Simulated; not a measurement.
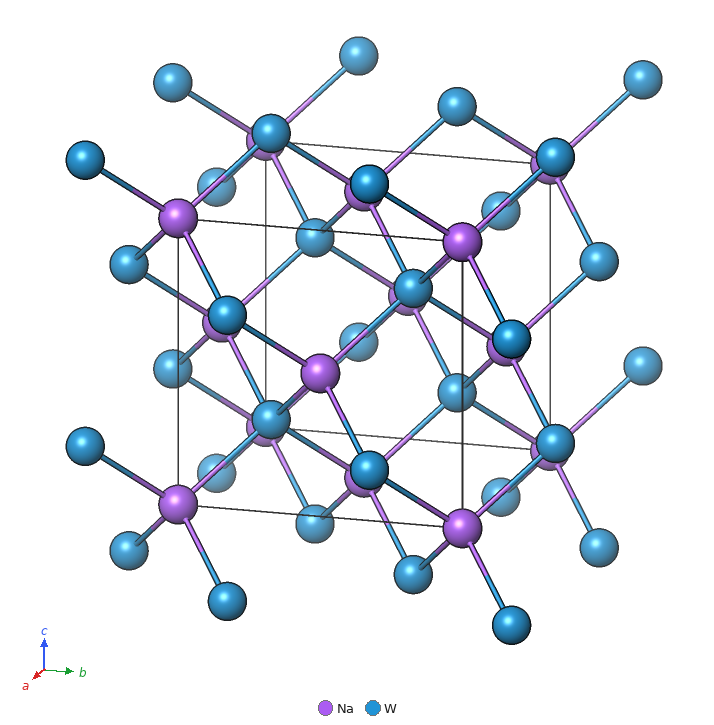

Structure drawing (ball-and-stick), viewed slightly off an axis. Thin lines show the conventional unit cell, with boundary atoms drawn in all their periodic places. Outside the box, the atoms bonded to those within are drawn. Cell: a = 6.32 Å, b = 6.32 Å, c = 6.32 Å, α = 90.00°, β = 90.00°, γ = 90.00°.

The structure was taken from a random cell made by a generator, so it need not be a real form of the compound. Earlier steps of the study may have refined or changed the cell and positions. The program was used for an electronic-structure calculation on it.

Question: State composition, symmetry and coordination.

Answer: The material is NaW. Space group F-43m (No. 216), lattice face-centred cubic. It belongs to the family called zinc blende (sphalerite type). It has 8 atoms to the cell (4 Na, 4 W). Each Na is bonded to four W in a tetrahedral arrangement at about 2.7 Å. Each W is bonded to four Na in a tetrahedral arrangement at about 2.7 Å. The bonds build a three-dimensional framework.

Method used: unnamed code, DFT PBE, scalar-relativistic, plane waves, PAW. It ran with a cutoff energy of 420 eV, k-points about 0.11 Å⁻¹ apart, Gaussian smearing of 0.1 eV, no spin polarisation.

Question: What is the electronic character?

Answer: A metal: bands cross the Fermi level.

Question: List the Bader charges.

Answer: Na +0.59 e; W -0.59 e.

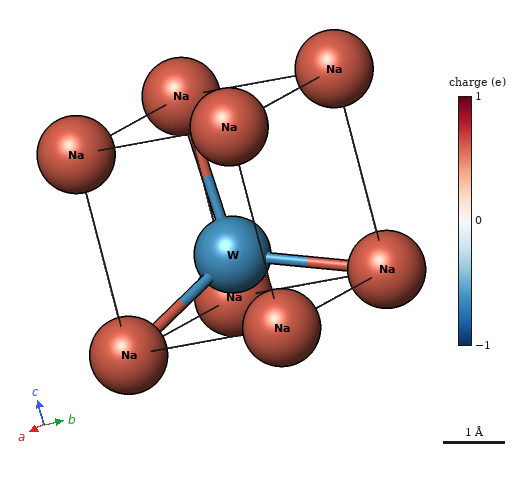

The atoms coloured by those charges. The run's cell of 2 atoms is drawn, so axes and origin can differ from the first picture.

Question: Does this geometry sit at a stationary point of the energy?

Answer: Yes. All forces vanish to within 0.01 eV/Å. The pressure is 0.0 GPa, close to zero.

Run time: the PBE single point behind this (2 atoms in its input) took 42 s of wall time on one thread of Arm Neoverse V2, with a peak memory of 0.44 GiB. Command: `dft run input.yaml --threads 1 --pin off --max-ram 2560MiB --backend cpu --events-out ev --progress --plain --runs-dir out`. The host was shared, and the program was a development build.
